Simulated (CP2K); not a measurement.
# NO2 (nitrogen dioxide): UHF/STO-3G

Aim: the vertical doublet–quartet gap of NO2 (nitrogen dioxide) at UHF/STO-3G, from 2 runs. 

Program for the calculation: CP2K 2026.2.

14 further runs of the same task are left out: 9 that didn't finish, 5 set aside as unsound or not needed.

## 1. The structure to begin with

NO2 has 3 atoms, charge 0, and is taken as a doublet. SMILES: `[O]N=O`. Geometry: relaxed at PBE0-D4/def2-TZVP.

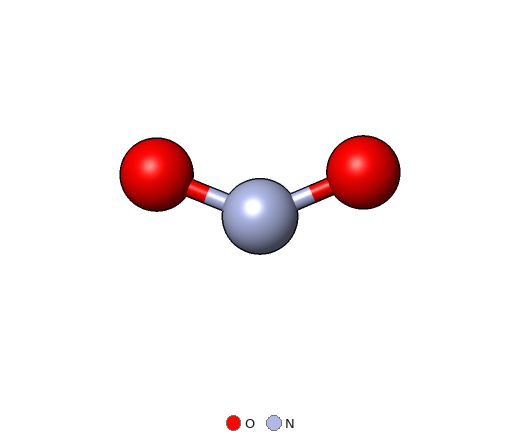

The structure, seen from a chosen angle (oxygen red, nitrogen light blue).

## 2. The energy at UHF/STO-3G

The input, molecule.xyz:

```xyz
3

O      0.209760    -1.082190     0.000620
N     -0.265470    -0.009110    -0.145890
O      0.055690     1.091300     0.145270
```

The input, qs.inp:

```
&GLOBAL
 PROJECT qs
 RUN_TYPE ENERGY
 PRINT_LEVEL MEDIUM
&END GLOBAL

&FORCE_EVAL
 METHOD Quickstep
 &DFT
  BASIS_SET_FILE_NAME ./sto_3g.basis
  POTENTIAL_FILE_NAME POTENTIAL
  CHARGE 0
  MULTIPLICITY 2
  LSD T
  &QS
   METHOD GAPW
   EPS_DEFAULT 1.0E-10
  &END QS
  &MGRID
   CUTOFF 280
   REL_CUTOFF 50
   NGRIDS 4
  &END MGRID
  &POISSON
   PERIODIC NONE
   POISSON_SOLVER MULTIPOLE
  &END POISSON
  &SCF
   SCF_GUESS ATOMIC
   EPS_SCF 1.0E-06
   MAX_SCF 30
   &OT ON
    MINIMIZER DIIS
    PRECONDITIONER FULL_ALL
   &END OT
   &OUTER_SCF
    EPS_SCF 1.0E-06
    MAX_SCF 5
   &END OUTER_SCF
  &END SCF
  &XC
   &XC_FUNCTIONAL NONE
   &END XC_FUNCTIONAL
   &HF
    FRACTION 1
    &SCREENING
     EPS_SCHWARZ 1.0E-10
     SCREEN_ON_INITIAL_P F
    &END SCREENING
    &INTERACTION_POTENTIAL
     POTENTIAL_TYPE COULOMB
    &END INTERACTION_POTENTIAL
    &MEMORY
     MAX_MEMORY 1050
    &END MEMORY
   &END HF
  &END XC
  &PRINT
   &MOMENTS
    PERIODIC F
    REFERENCE COM
    MAX_MOMENT 1
   &END MOMENTS
   &MO_CUBES
    NLUMO 5
    NHOMO -1
    WRITE_CUBE F
   &END MO_CUBES
   &LOWDIN ON
   &END LOWDIN
   &HIRSHFELD OFF
   &END HIRSHFELD
  &END PRINT
 &END DFT
 &SUBSYS
  &CELL
   ABC [angstrom] 7.5 9.2 7.3
   PERIODIC NONE
  &END CELL
  &TOPOLOGY
   COORD_FILE_NAME molecule.xyz
   COORD_FILE_FORMAT XYZ
   &CENTER_COORDINATES
   &END CENTER_COORDINATES
  &END TOPOLOGY
  &KIND O
   BASIS_SET STO-3G
   POTENTIAL ALL
   LEBEDEV_GRID 194
   RADIAL_GRID 100
  &END KIND
  &KIND N
   BASIS_SET STO-3G
   POTENTIAL ALL
   LEBEDEV_GRID 194
   RADIAL_GRID 100
  &END KIND
 &END SUBSYS
&END FORCE_EVAL
```

On the command line:

```bash
$ OMP_NUM_THREADS=1 cp2k.psmp -i qs.inp -o qs.out
```

The log of the run:

```text
CP2K| version string:                                       CP2K version 2026.2
[...]
 GLOBAL| Method name                                                        CP2K
[...]
 GLOBAL| Run type                                                         ENERGY
[...]
 DFT| Spin unrestricted (spin-polarized) Kohn-Sham calculation               UKS
 DFT| Multiplicity                                                             2
[...]
 DFT| Charge                                                                   0
[...]
 QS| Method:                                                                GAPW
[...]
 QS| Density cutoff [a.u.]:                                                140.0
[...]
 QS| Relative density cutoff [a.u.]:                                        25.0
[...]
                             - Atoms:                                          3
[...]
                             - Spherical basis functions:                     15
[...]
 Number of electrons:                                                         12
[...]
     1 OT DIIS     0.15E+00    0.2     0.47189341      -187.8133239650 -1.88E+02
[...]
    19 OT DIIS     0.15E+00    0.1     0.00000095      -201.2761473107 -4.56E-09
  *** SCF run converged in    19 steps ***
[...]
  Overlap energy of the core charge distribution:               0.00000021757274
  Self energy of the core charge distribution:               -193.61981719892168
  Core Hamiltonian energy:                                    -18.61837515273048
  Hartree energy:                                              36.31715196308500
  Exchange-correlation energy:                                  0.00000000000000
  Hartree-Fock Exchange energy:                               -23.16149366904011
[...]
                     Mulliken Population Analysis
 #  Atom  Element  Kind  Atomic population (alpha,beta) Net charge  Spin moment
       1     O        1         4.472171     3.579164    -0.051336     0.893007
       2     N        2         3.750405     3.131292     0.118303     0.619112
       3     O        1         3.777424     4.289543    -0.066967    -0.512119
 # Total charge and spin       12.000000    11.000000    -0.000000     1.000000
[...]
  Dipole moment [Debye]
    X=  0.7028478E-01 Y= -0.2766866E-01 Z=  0.3533208E-01  Total=      0.0833898
[...]
 HOMO - LUMO gap [eV] :   16.104334
 ENERGY| Total FORCE_EVAL ( QS ) energy [hartree]           -201.276147310714890
[...]
```

Wall time 13 s (1 thread of Arm Neoverse V2, shared host); peak memory 0.33 GiB.

## 3. The quartet

The input, calc.inp:

```
&GLOBAL
  PROJECT_NAME calc
  RUN_TYPE ENERGY
  PRINT_LEVEL MEDIUM
&END GLOBAL
&FORCE_EVAL
  METHOD QUICKSTEP
  &DFT
    BASIS_SET_FILE_NAME ./sto_3g.basis
    POTENTIAL_FILE_NAME POTENTIAL
    MULTIPLICITY 4
    SPIN_POLARIZED T
    &QS
      METHOD GAPW
      EPS_DEFAULT 1.0E-10
    &END QS
    &MGRID
      CUTOFF 280
      REL_CUTOFF 50
      NGRIDS 4
    &END MGRID
    &POISSON
      PERIODIC NONE
      POISSON_SOLVER MULTIPOLE
    &END POISSON
    &SCF
      SCF_GUESS ATOMIC
      EPS_SCF 1.0E-06
      MAX_SCF 40
      &OT
        MINIMIZER CG
        PRECONDITIONER FULL_SINGLE_INVERSE
        LINESEARCH 3PNT
      &END OT
      &OUTER_SCF
        EPS_SCF 1.0E-06
        MAX_SCF 10
      &END OUTER_SCF
    &END SCF
    &XC
      &XC_FUNCTIONAL NONE
      &END XC_FUNCTIONAL
      &HF
        FRACTION 1
        &SCREENING
          EPS_SCHWARZ 1.0E-10
        &END SCREENING
        &MEMORY
          MAX_MEMORY 1050
        &END MEMORY
      &END HF
    &END XC
    &PRINT
      &MOMENTS
        PERIODIC F
        REFERENCE COM
        MAX_MOMENT 1
      &END MOMENTS
      &MO_CUBES
        NLUMO 5
        NHOMO -1
        WRITE_CUBE F
      &END MO_CUBES
      &LOWDIN ON
      &END LOWDIN
      &HIRSHFELD OFF
      &END HIRSHFELD
      &MO_MOLDEN ON
        NDIGITS 8
        NLUMO 5
      &END MO_MOLDEN
    &END PRINT
  &END DFT
  &SUBSYS
    &CELL
      ABC 7.5 9.2 7.3
      PERIODIC NONE
    &END CELL
    &COORD
      O      0.209760    -1.082190     0.000620
      N     -0.265470    -0.009110    -0.145890
      O      0.055690     1.091300     0.145270
    &END COORD
    &TOPOLOGY
      &CENTER_COORDINATES
      &END CENTER_COORDINATES
    &END TOPOLOGY
    &KIND O
      BASIS_SET STO-3G
      POTENTIAL ALL
      LEBEDEV_GRID 194
      RADIAL_GRID 100
    &END KIND
    &KIND N
      BASIS_SET STO-3G
      POTENTIAL ALL
      LEBEDEV_GRID 194
      RADIAL_GRID 100
    &END KIND
  &END SUBSYS
&END FORCE_EVAL
```

On the command line:

```bash
$ OMP_NUM_THREADS=1 cp2k.psmp calc.inp > calc.out
```

The log of the run:

```text
CP2K| version string:                                       CP2K version 2026.2
[...]
 GLOBAL| Method name                                                        CP2K
[...]
 GLOBAL| Run type                                                         ENERGY
[...]
 DFT| Spin unrestricted (spin-polarized) Kohn-Sham calculation               UKS
 DFT| Multiplicity                                                             4
[...]
 DFT| Charge                                                                   0
[...]
 QS| Method:                                                                GAPW
[...]
 QS| Density cutoff [a.u.]:                                                140.0
[...]
 QS| Relative density cutoff [a.u.]:                                        25.0
[...]
                             - Atoms:                                          3
[...]
                             - Spherical basis functions:                     15
[...]
 Number of electrons:                                                         13
[...]
     1 OT CG       0.64E-01    0.2     0.71383668      -189.3725320256 -1.89E+02
[...]
    12 OT CG       0.32E-01    0.1     0.00000088      -201.2153093882 -1.15E-11
  *** SCF run converged in    12 steps ***
[...]
  Overlap energy of the core charge distribution:               0.00000021757274
  Self energy of the core charge distribution:               -193.61981719892168
  Core Hamiltonian energy:                                    -18.32551688401317
  Hartree energy:                                              36.21297270975262
  Exchange-correlation energy:                                  0.00000000000000
  Hartree-Fock Exchange energy:                               -23.30237758009129
[...]
                     Mulliken Population Analysis
 #  Atom  Element  Kind  Atomic population (alpha,beta) Net charge  Spin moment
       1     O        1         4.539041     3.455198     0.005761     1.083844
       2     N        2         3.921912     3.089548    -0.011460     0.832363
       3     O        1         4.539047     3.455254     0.005699     1.083793
 # Total charge and spin       13.000000    10.000000    -0.000000     3.000000
[...]
  Dipole moment [Debye]
    X=  0.4471305E+00 Y=  0.1500361E-01 Z=  0.2453891E+00  Total=      0.5102613
[...]
 HOMO - LUMO gap [eV] :   15.943655
 ENERGY| Total FORCE_EVAL ( QS ) energy [hartree]           -201.215309388213257
[...]
```

Wall time 1.9 min (1 thread of Arm Neoverse V2, shared host); peak memory 0.33 GiB.

## 4. Results

Level: UHF/STO-3G.

| quantity | value |
| --- | --- |
| doublet: total energy | -201.27615 Eh |
| doublet: dipole moment | 0.08 D |
| doublet: HOMO energy (highest over α and β) | -9.52 eV |
| doublet: LUMO energy (lowest over α and β) | 5.88 eV |
| doublet: ⟨S²⟩ | 1.189 |
| quartet: total energy | -201.21531 Eh |
| quartet: dipole moment | 0.51 D |
| quartet: HOMO energy (highest over α and β) | -7.53 eV |
| quartet: LUMO energy (lowest over α and β) | 4.91 eV |
| quartet: ⟨S²⟩ | 3.760 |
| vertical energy of the quartet above the doublet | 1.655 eV |

At this shape the quartet lies 1.66 eV (160 kJ/mol) above the doublet. In a minimal basis such a difference can be off by several eV, whatever the method. ⟨S²⟩ (doublet) is 1.19 where a pure doublet has 0.75: the reference is spin-contaminated.
